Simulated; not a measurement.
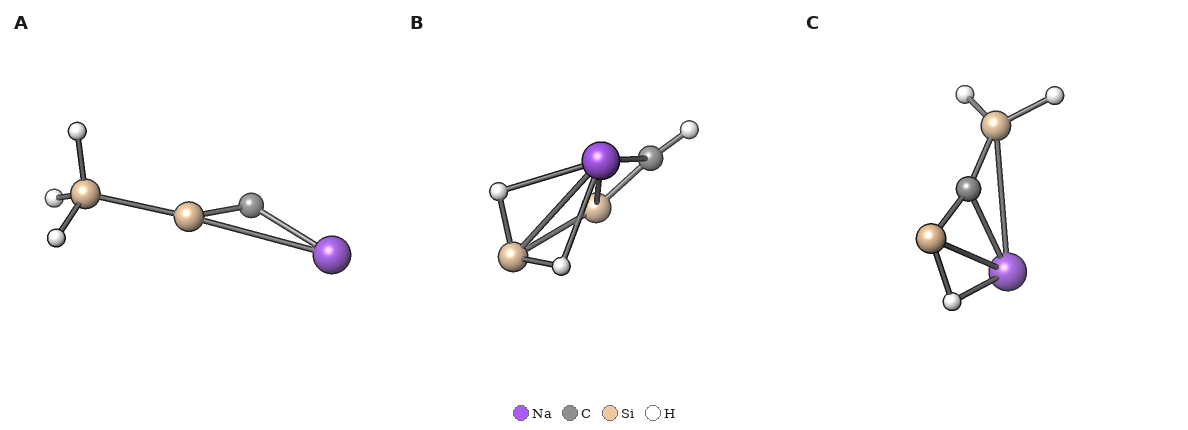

3 stationary structures of one formula. Geometries: PBE0-D4/def2-TZVP. Electronic energies: ωB97M-V/def2-TZVPP, without zero-point energy. No frequency run is at hand to confirm each as a minimum. Each is one conformer, not always the lowest.

> Which is lowest in energy, and by how much?

C is lowest (Cs); B lies 36.7 kJ/mol above it (Cs), A lies 151.6 kJ/mol above it.

Time and hardware: 3 timed runs behind this (wB97M-V/def2-TZVPP; inputs of 7 atoms) took 13 to 14 s of wall time each, on 2 threads of Arm Neoverse V1. The hosts were shared with other jobs. The program was a development build.
